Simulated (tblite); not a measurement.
Run report: C5H6BF2N, molecular dynamics (part 1 of 3)

The run: molecular dynamics of C5H6BF2N. Method and program: GFN2-xTB Langevin dynamics, gas phase (tblite 0.8.0).

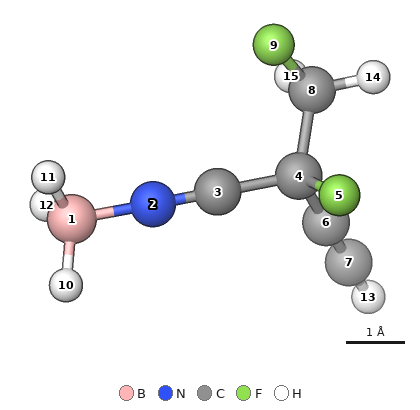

*The structure as given in the input (ball-and-stick view, seen at a tilt; atoms are numbered from 1 in the order of the input).*

## Results in brief

```json
{"quantity": "outcome", "value": "finished"}
{"quantity": "mean temperature over the second half", "value": "461 K"}
{"quantity": "trajectory", "value": "41 frames kept, 1000 fs"}
{"quantity": "hardware", "value": "1 CPU thread, shared host"}
{"quantity": "wall time", "value": "10 s"}
{"quantity": "peak memory", "value": "0.18 GiB"}
```

## The input
```
{"job": {"kind": "md", "xc": "GFN2-xTB", "basis": "xTB", "temperature": 400, "steps": 2000, "every": 50}, "charge": 0, "multiplicity": 1}
B     -3.000000    -0.144031    -0.155753
N     -1.591875    -0.015849     0.130854
C     -0.461379     0.082991     0.335176
C      0.974766     0.180347     0.542813
F      1.236350     0.447913     1.882480
C      1.584579    -1.096717     0.177570
C      2.071608    -2.158418    -0.080439
C      1.581367     1.314514    -0.312720
F      0.855650     2.461154    -0.192954
H     -3.407509    -0.995897     0.568493
H     -3.483563     0.923110     0.047147
H     -3.045123    -0.459122    -1.304918
H      2.502156    -3.084495    -0.323825
H      2.598693     1.524844     0.033864
H      1.579868     1.027645    -1.369700
```

The first line tells a small driver script what to run in tblite; the rest is the geometry in Å.

Launched with:
```bash
OMP_NUM_THREADS=1 python <driver script> task.json out
```

## Log
```
t/fs     T/K      E/eV
    0.0   319.0   -741.92918
   25.0   209.0   -741.57220
   50.0   347.5   -741.69026
   75.0   222.2   -741.56876
  100.0   248.4   -741.49497
  125.0   273.5   -741.59386
  150.0   280.5   -741.52825
  175.0   266.3   -741.51607
  200.0   252.3   -741.59632
  225.0   216.8   -741.45160
  250.0   254.9   -741.52789
  275.0   338.9   -741.58957
  300.0   222.6   -741.45597
  325.0   283.0   -741.45722
  350.0   436.4   -741.49426
  375.0   376.1   -741.37138
  400.0   441.1   -741.30955
  425.0   395.2   -741.21728
  450.0   430.1   -741.40448
  475.0   307.0   -741.21372
  500.0   305.6   -741.02629
  525.0   459.9   -741.30825
  550.0   446.1   -741.25685
  575.0   620.6   -741.36224
  600.0   503.8   -741.16031
  625.0   619.1   -741.24109
  650.0   579.2   -741.26682
  675.0   399.4   -741.01876
  700.0   449.5   -741.19233
  725.0   459.1   -741.25162
  750.0   579.0   -741.23869
  775.0   525.0   -741.18187
  800.0   584.9   -741.37270
  825.0   481.9   -741.31363
  850.0   375.0   -741.19731
  875.0   345.6   -741.25315
  900.0   499.0   -741.22087
  925.0   290.2   -741.05732
  950.0   457.7   -741.24557
  975.0   316.3   -741.21419
 1000.0   386.8   -741.27596
```

## Trajectory as extended XYZ (Å, eV, eV/Å), 41 frames, from step=0 to step=40
```
15
Properties=species:S:1:pos:R:3:forces:R:3 step=0 time_fs=0.0 energy=-741.92918 temperature=319.0
B    -3.0000   -0.1440   -0.1558   -0.0022  -0.0013  -0.0017
N    -1.5919   -0.0158    0.1309   -0.0027   0.0019  -0.0039
C    -0.4614    0.0830    0.3352   -0.0029  -0.0008   0.0025
C     0.9748    0.1803    0.5428   -0.0006   0.0037  -0.0023
F     1.2364    0.4479    1.8825    0.0023   0.0019  -0.0005
C     1.5846   -1.0967    0.1776   -0.0017   0.0019  -0.0053
C     2.0716   -2.1584   -0.0804   -0.0007   0.0009  -0.0026
C     1.5814    1.3145   -0.3127    0.0047   0.0043   0.0003
F     0.8556    2.4612   -0.1930    0.0024  -0.0030  -0.0028
H    -3.4075   -0.9959    0.5685    0.0016   0.0032  -0.0005
H    -3.4836    0.9231    0.0471    0.0001  -0.0055   0.0025
H    -3.0451   -0.4591   -1.3049   -0.0040  -0.0021   0.0022
H     2.5022   -3.0845   -0.3238    0.0007  -0.0005   0.0028
H     2.5987    1.5248    0.0339    0.0028  -0.0036   0.0071
H     1.5799    1.0276   -1.3697    0.0001  -0.0009   0.0023
15
Properties=species:S:1:pos:R:3:forces:R:3 step=1 time_fs=25.0 energy=-741.57220 temperature=209.0
B    -3.0177   -0.2150   -0.2279    1.2405  -0.3463   1.1717
N    -1.5729   -0.0259    0.0929   -0.9670   0.0659  -0.2447
C    -0.4709    0.1968    0.3356    1.0257  -0.8039   0.3959
C     0.9855    0.1749    0.6142   -0.5668   1.8912   0.6644
F     1.2135    0.4455    1.9925   -0.2065   0.0124  -0.8829
C     1.6466   -1.0349    0.2578    0.2671  -3.2159  -1.0931
C     1.9595   -2.1472   -0.1328   -0.5712   2.2801   0.7539
C     1.5874    1.2897   -0.3009    0.2183   0.2960   1.5077
F     0.8587    2.4245   -0.3254   -0.6900   0.3787   0.0074
H    -3.2392   -1.2147    0.3946   -0.0965   0.0199  -0.0086
H    -3.5392    0.7205    0.2634   -0.2228   0.1732  -0.3145
H    -3.0192   -0.4292   -1.3668   -0.2132   0.2366  -0.6378
H     2.3361   -3.0502   -0.4945    0.1827  -0.2312   0.0138
H     2.5644    1.6291    0.0401    0.3915  -0.4009   0.0785
H     1.5947    0.8753   -1.2699    0.2082  -0.3559  -1.4119
15
Properties=species:S:1:pos:R:3:forces:R:3 step=2 time_fs=50.0 energy=-741.69026 temperature=347.5
B    -2.9770   -0.2665   -0.2120    0.4208  -0.0375   0.6564
N    -1.5525   -0.0006    0.0342   -1.5420  -0.3696  -0.0840
C    -0.4721    0.1206    0.3936   -0.0928   0.4226  -0.2662
C     0.9279    0.2644    0.6380    0.4824  -0.0807   0.1760
F     1.1175    0.4726    1.9852    0.3338   0.5452   0.3729
C     1.4690   -1.0345    0.3112    0.6968  -0.9499  -0.5900
C     1.8738   -2.0903   -0.0931    0.2603   0.2479   0.4300
C     1.5769    1.3482   -0.2719    0.1283  -0.1107   1.0221
F     0.7241    2.3672   -0.4301   -0.7338   0.8978  -0.2023
H    -3.1633   -1.3821    0.2020    0.0356   0.2897   0.0901
H    -3.5641    0.6096    0.3701    0.1063  -0.2948  -0.2171
H    -3.0871   -0.2553   -1.3700   -0.1176   0.1985  -0.5831
H     2.4034   -2.9837   -0.2629   -0.2636  -0.0325  -0.1463
H     2.4869    1.8045    0.1631   -0.1256  -0.5935  -0.1067
H     1.7126    0.8906   -1.2366    0.4111  -0.1325  -0.5519
15
Properties=species:S:1:pos:R:3:forces:R:3 step=3 time_fs=75.0 energy=-741.56876 temperature=222.2
B    -3.0335   -0.3186   -0.2359    0.0695   0.1353  -0.4272
N    -1.6152   -0.1070   -0.0369   -1.2489   0.1722   0.2228
C    -0.5903    0.2127    0.3672    1.2222  -0.4167   0.1533
C     0.8338    0.2741    0.6470    0.7184  -1.3465  -0.0312
F     1.0468    0.5885    2.0006   -0.0942  -0.4745  -0.4893
C     1.4235   -1.1141    0.2900   -1.6179   3.9009   1.1022
C     1.8572   -2.1658   -0.0199    0.3949  -2.0700  -0.8134
C     1.5011    1.3998   -0.1669   -0.1565  -0.4238  -0.7576
F     0.5858    2.3382   -0.5469   -0.0567   0.1658   0.1844
H    -3.1866   -1.4689    0.0695   -0.1788   0.2952   0.0764
H    -3.6118    0.5462    0.3819    0.2134  -0.4929  -0.0293
H    -3.1850   -0.1347   -1.4093   -0.0787  -0.1152   0.0442
H     2.0511   -3.1357   -0.4001    0.2358   0.2942   0.2787
H     2.2098    1.8607    0.5128    0.4419   0.2796  -0.2273
H     1.9150    1.0240   -1.1311    0.1357   0.0965   0.7132
15
Properties=species:S:1:pos:R:3:forces:R:3 step=4 time_fs=100.0 energy=-741.49497 temperature=248.4
B    -3.1102   -0.3094   -0.3264   -0.1141   1.9545  -0.4019
N    -1.7261   -0.0336    0.0188    0.7984   0.1972   0.1180
C    -0.6088    0.0989    0.3095   -0.6462   0.6296   0.2958
C     0.8050    0.3169    0.6792   -0.5362  -0.8396  -1.4955
F     1.0445    0.5878    1.9779   -0.4035   0.0419   1.2709
C     1.3484   -0.9855    0.3401    1.1172  -2.0952  -0.7057
C     1.7275   -2.0915    0.0118    0.2132   0.8266   0.5025
C     1.4585    1.4726   -0.1054    1.1699  -0.5947  -0.9146
F     0.5252    2.2765   -0.6036   -0.9299   1.0296  -0.4266
H    -3.2323   -1.4025   -0.0315   -0.3762  -1.1941   0.0676
H    -3.7851    0.4707    0.3547    0.4912  -0.5068  -0.2911
H    -3.2648    0.0140   -1.5110    0.2562  -0.4487   0.7693
H     2.2451   -3.0206   -0.1725   -0.6910   0.8135   0.0646
H     2.0310    2.0063    0.6527    0.3114   0.3516  -0.1377
H     2.1128    1.2042   -1.0099   -0.6602  -0.1651   1.2843
15
Properties=species:S:1:pos:R:3:forces:R:3 step=5 time_fs=125.0 energy=-741.59386 temperature=273.5
B    -3.1198   -0.3000   -0.2915   -0.5208   0.6836  -0.7723
N    -1.7940    0.0011    0.1587    2.1427   0.5139   0.3215
C    -0.6563    0.2254    0.3462   -2.5237  -0.6736  -0.1593
C     0.7515    0.3064    0.6384   -0.1350   0.3340   1.1215
F     0.9347    0.5465    2.0436   -0.2340  -0.0530  -0.4572
C     1.3384   -0.9653    0.3327    0.8708  -2.9411  -0.9679
C     1.7082   -2.0960    0.0594   -0.6314   1.6589  -0.1283
C     1.4152    1.4692   -0.0798    0.4987   0.3527  -1.1809
F     0.5227    2.2994   -0.6987   -0.3689   0.1827   0.3280
H    -3.2632   -1.4710   -0.1635    0.0046  -0.0024   0.0043
H    -3.9667    0.3644    0.2828    0.6086  -0.3425  -0.1315
H    -3.0712    0.0735   -1.4850   -0.0693  -0.3698   0.7928
H     1.9970   -3.0233   -0.3913   -0.0492   0.5737   0.6022
H     1.9335    2.0424    0.6958    0.3012   0.1365  -0.3608
H     2.0348    1.1476   -0.9565    0.1056  -0.0536   0.9878
15
Properties=species:S:1:pos:R:3:forces:R:3 step=6 time_fs=150.0 energy=-741.52825 temperature=280.5
B    -3.1411   -0.3528   -0.3214    0.4851  -0.4297  -0.6278
N    -1.8249    0.0082    0.1868   -2.1146  -0.8152  -0.8403
C    -0.7516    0.2300    0.4832    2.8150   0.2632  -0.3266
C     0.7111    0.3078    0.6957   -0.4419   0.4507   0.2808
F     0.7756    0.4731    2.0781    0.7885   0.0839   0.1438
C     1.3302   -0.9614    0.2985   -0.7278   0.4897   0.4580
C     1.6309   -2.0789    0.0081    0.2063  -0.4438   0.2934
C     1.4455    1.4698   -0.0532   -1.0266   0.5317  -0.4028
F     0.5231    2.2576   -0.7358    0.1772  -0.0698   0.5836
H    -3.2767   -1.5505   -0.2365    0.1609   0.3537   0.3637
H    -3.8810    0.2871    0.3034   -0.6014   0.2346   0.1054
H    -3.0624   -0.1065   -1.5095   -0.0734   0.2640   0.4576
H     1.9865   -3.0622   -0.0607    0.0916  -0.0489  -0.3343
H     2.0486    2.1662    0.5744   -0.4244  -0.7284  -0.1687
H     1.9913    1.0259   -0.8768    0.6855  -0.1358   0.0140
15
Properties=species:S:1:pos:R:3:forces:R:3 step=7 time_fs=175.0 energy=-741.51607 temperature=266.3
B    -3.1263   -0.3439   -0.4260    0.0784  -1.2512   2.2916
N    -1.8361   -0.0226    0.2127   -2.2748  -0.5609  -1.3578
C    -0.7205    0.1588    0.3463    1.7956   0.5153   1.1142
C     0.6555    0.3057    0.7698    1.0189  -0.3693   0.2639
F     0.8064    0.4909    2.1711   -0.3884   0.0162  -0.8615
C     1.2899   -0.9734    0.3910   -1.1156   2.3232   0.8262
C     1.6780   -2.0303    0.0494    0.6377  -1.9675  -0.8409
C     1.3851    1.4539    0.0266   -1.2548   1.1850   0.0658
F     0.4367    2.2043   -0.7283    1.2293  -0.7808   0.8003
H    -3.2770   -1.5475   -0.2281    0.1731   0.4834   0.0965
H    -3.9375    0.2573    0.1696   -0.2767   0.2895   0.0422
H    -3.0657   -0.1696   -1.5263    0.2765   0.6516  -1.7768
H     1.9867   -2.9391   -0.3648    0.2164  -0.2125   0.1031
H     1.8538    2.1585    0.7508   -0.3171  -0.3832  -0.4047
H     2.1131    1.0449   -0.6571    0.2016   0.0612  -0.3621
15
Properties=species:S:1:pos:R:3:forces:R:3 step=8 time_fs=200.0 energy=-741.59632 temperature=252.3
B    -3.1355   -0.3797   -0.5383    0.9459  -1.1386  -0.6179
N    -1.8217   -0.1216    0.0179    0.7264   0.2596   0.4205
C    -0.7436    0.0873    0.4051   -2.8102  -0.1583  -0.6711
C     0.5877    0.3015    0.7734    2.1872  -0.9227   0.7099
F     0.7604    0.5175    2.1572   -0.4073   0.0571  -0.0015
C     1.2479   -1.0067    0.5059    0.6222  -0.9447  -1.2896
C     1.7000   -2.0402    0.0533   -0.1101   0.8080   0.5759
C     1.2607    1.5100    0.0936    0.0479   1.3507   0.8602
F     0.3892    2.2352   -0.6845    0.3166  -0.5647  -0.1536
H    -3.3551   -1.5497   -0.2929    0.0139   0.4210   0.0052
H    -3.9093    0.3565   -0.1129   -0.4284   0.5478   0.2638
H    -2.8891   -0.2612   -1.7218   -0.2520   0.0931   0.2909
H     2.2009   -2.9542   -0.2297   -0.5593   0.8334   0.3208
H     1.4993    2.2271    0.9368    0.1137  -0.6002  -0.6389
H     2.1781    1.2726   -0.4626   -0.4067  -0.0415  -0.0748
15
Properties=species:S:1:pos:R:3:forces:R:3 step=9 time_fs=225.0 energy=-741.45160 temperature=216.8
B    -3.1335   -0.4213   -0.7577    1.2101   0.3796  -0.4173
N    -1.7625   -0.2222   -0.1853   -0.0417   0.1892   0.5195
C    -0.8019    0.0180    0.4268   -0.3259   0.1119  -0.6573
C     0.5814    0.3112    0.8562    0.2931  -0.5666  -2.3242
F     0.6878    0.5791    2.1629    0.0505  -0.3062   1.0665
C     1.3191   -0.9292    0.3931   -0.0001  -1.6378   0.5095
C     1.6978   -2.0649    0.1419   -0.8408   2.4568   0.7327
C     1.2075    1.5543    0.0935    1.9121  -0.9899   0.4778
F     0.3771    2.1935   -0.7067   -0.9487   0.3462  -1.0186
H    -3.4741   -1.4934   -0.3893   -0.1383   0.0805   0.1161
H    -3.7404    0.5511   -0.3828    0.0810  -0.4496  -0.1315
H    -2.9160   -0.4257   -1.9754   -0.1636   0.0867   0.7911
H     2.0717   -3.0317   -0.0311    0.0904   0.1311  -0.1930
H     1.5731    2.3180    0.8111   -0.0732  -0.5359   0.0421
H     2.1049    1.1449   -0.5034   -1.1049   0.7039   0.4864
15
Properties=species:S:1:pos:R:3:forces:R:3 step=10 time_fs=250.0 energy=-741.52789 temperature=254.9
B    -3.0071   -0.5066   -0.9220   -0.0770   0.6331  -0.4725
N    -1.7541   -0.2665   -0.2622   -3.0207  -0.8137  -1.9508
C    -0.8387    0.0475    0.3110    3.8451   1.0832   2.2165
C     0.5338    0.2861    0.7649   -0.4462   1.2113   1.2337
F     0.6185    0.6070    2.1960   -0.4405  -0.2933  -1.2791
C     1.2580   -0.9181    0.5484   -0.0323  -0.2743  -0.2088
C     1.6463   -2.0070    0.2630    0.6613  -1.1034  -0.3964
C     1.1583    1.5010    0.0312    1.2608  -0.4905   0.5760
F     0.2886    2.1757   -0.7117   -0.6869   0.2517  -0.9877
H    -3.3726   -1.5466   -0.4843   -0.2871   0.1043  -0.1235
H    -3.6186    0.5165   -0.6762   -0.1110  -0.5993   0.1000
H    -2.7781   -0.4775   -2.1190    0.0529  -0.2689   0.5408
H     2.1104   -2.9149   -0.0287   -0.1484   0.2854   0.2358
H     1.5160    2.2095    0.7651    0.1602   0.2769   0.6769
H     2.0647    1.1983   -0.5442   -0.7303  -0.0023  -0.1609
15
Properties=species:S:1:pos:R:3:forces:R:3 step=11 time_fs=275.0 energy=-741.58957 temperature=338.9
B    -2.9429   -0.6113   -0.9538   -0.1678   0.5490  -0.6776
N    -1.7422   -0.1664   -0.3210   -0.0850  -0.1996  -0.0728
C    -0.8091    0.1577    0.2708    0.5419  -0.5188   0.2588
C     0.5612    0.2901    0.7911   -1.3548  -0.0179   0.8112
F     0.4799    0.6509    2.1621    0.2436  -0.2489  -0.5434
C     1.1709   -1.0419    0.6508   -0.9876   3.0940   0.4047
C     1.6601   -2.0460    0.2827    1.0611  -2.1710  -0.4462
C     1.1706    1.4530    0.0211    0.0603   0.4591  -0.3856
F     0.2092    2.1240   -0.7264    0.5885  -0.1620   0.5722
H    -3.2181   -1.6527   -0.5157   -0.2420  -0.3747   0.4820
H    -3.7062    0.2878   -0.8426   -0.3177  -0.0527   0.2722
H    -2.7329   -0.7138   -2.1201    0.3566   0.0276  -0.1057
H     2.1039   -2.9828    0.1432    0.0419  -0.1848  -0.1070
H     1.6860    2.1600    0.6704   -0.3044   0.2189   0.2795
H     1.8970    1.1011   -0.6790    0.5654  -0.4181  -0.7423
15
Properties=species:S:1:pos:R:3:forces:R:3 step=12 time_fs=300.0 energy=-741.45597 temperature=222.6
B    -2.9267   -0.6681   -1.0153    0.7072   0.0619  -0.0738
N    -1.8054   -0.0450   -0.3482    4.1241   0.2036   2.8558
C    -0.7810    0.0788    0.2645   -3.9789  -0.2020  -2.2749
C     0.5637    0.3015    0.8234   -0.7777  -0.7257  -1.3821
F     0.4762    0.6504    2.1149    0.2082   0.1211   1.1880
C     1.1985   -0.9964    0.5658    0.7500  -1.7085   0.2773
C     1.6285   -2.1198    0.4006   -0.5204   1.2858   0.1002
C     1.2378    1.3787   -0.0032    0.2455   1.1100  -1.3301
F     0.2689    2.1475   -0.6784    0.9102  -0.2464   0.7227
H    -3.1035   -1.6546   -0.4225   -0.1954  -0.5514   0.3463
H    -3.8397    0.0302   -1.0747   -0.5281   0.5489  -0.0636
H    -2.3896   -0.8736   -2.0434   -0.0884  -0.1117  -0.5977
H     2.0030   -3.0906    0.1845   -0.1232   0.4641   0.1179
H     1.9160    2.0552    0.5557   -0.6446  -0.2071   0.0393
H     1.8345    0.9284   -0.8111   -0.0886  -0.0427   0.0747
```

Hardware: one thread of Intel Xeon Platinum 8581C. The machine was shared with other jobs.
